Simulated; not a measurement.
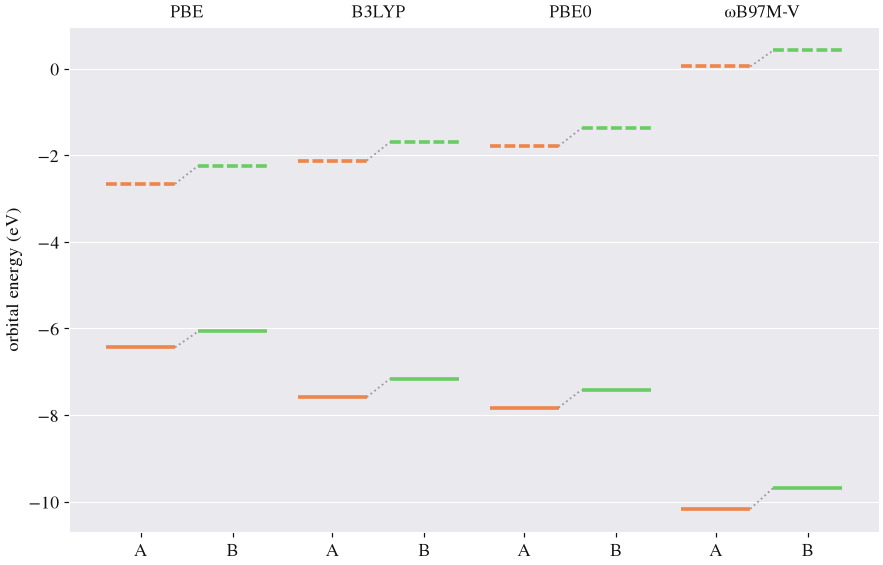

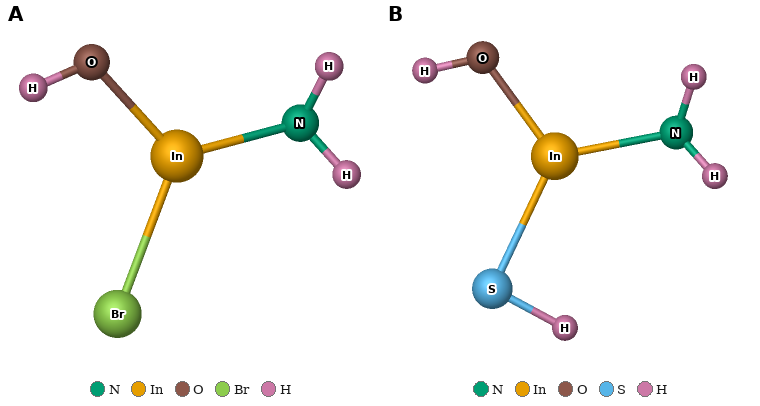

One change: A, InNH₃OBr (SMILES [NH2][In]([OH])[Br]), becomes B, InNH₄SO (SMILES [NH2][In]([OH])[SH]). Br on In is replaced by SH. HOMO (solid) and LUMO (dashed) computed in def2-TZVPP at PBE0-D4/def2-TZVP geometries, both minima by their frequencies, gas phase. Empty levels above zero depend strongly on the basis.

**What does the change do to HOMO and LUMO?**

PBE: the HOMO rises by 0.37 eV, the LUMO rises by 0.42 eV, and the separation goes from 3.78 to 3.83 eV. B3LYP: the HOMO rises by 0.42 eV, the LUMO rises by 0.42 eV, and the separation goes from 5.46 to 5.46 eV. PBE0: the HOMO rises by 0.41 eV, the LUMO rises by 0.42 eV, and the separation goes from 6.04 to 6.04 eV. ωB97M-V: the HOMO rises by 0.49 eV, the LUMO rises by 0.37 eV, and the separation goes from 10.22 to 10.10 eV.

**Do the functionals agree on the effect?**

They agree on the direction for both levels; the HOMO shift lies between 0.37 and 0.49 eV and the LUMO shift between 0.37 and 0.42 eV, while the separations themselves differ by up to 6.4 eV between functionals.

Caveats: core potentials past krypton; spin-orbit coupling is left out, and with In it can shift these values.
